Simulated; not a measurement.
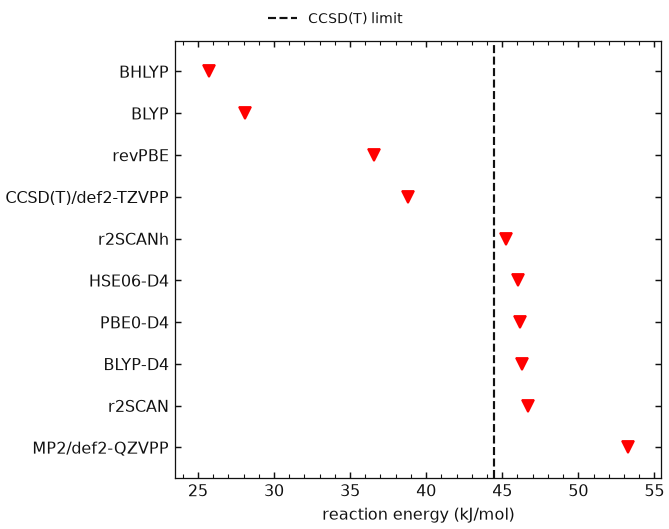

Electronic reaction energy of CH₄Cl₂SSi (S[SiH](Cl)CCl) + H₂ ([H][H]) → CH₄Cl₂Si (ClC[SiH2]Cl) + H₂S (S) (SMILES in brackets) at several levels (functionals in def2-TZVPP unless a basis is named), isolated molecules at PBE0-D4 triple-zeta geometries, minima by their frequencies, no zero-point or thermal terms. The line is frozen-core CCSD(T) at the basis limit (MP2 extrapolated from triple and quadruple zeta, plus CCSD(T) less MP2 in a smaller set). No dispersion term is added to BHLYP, BLYP, revPBE, r2SCANh and r2SCAN. The distance of CCSD(T)/def2-TZVPP and MP2/def2-QZVPP to the limit includes basis error. The limit lies 5.7 kJ/mol from CCSD(T)/def2-TZVPP, so the line itself is uncertain by a part of that.

Question: What do zero-point energy and temperature add?

Answer: Zero-point change 9.1 kJ/mol; at 298.15 K and 1 bar the CCSD(T) limit plus thermal terms gives an enthalpy of reaction of 50.1 and a free energy of 40.2 kJ/mol (harmonic PBE0-D4 modes, ideal gas).

Question: What range do the values span, the line included?

Answer: From 25.7 kJ/mol (BHLYP) to 53.3 kJ/mol (MP2/def2-QZVPP).

Caveats: one conformer of each flexible molecule.
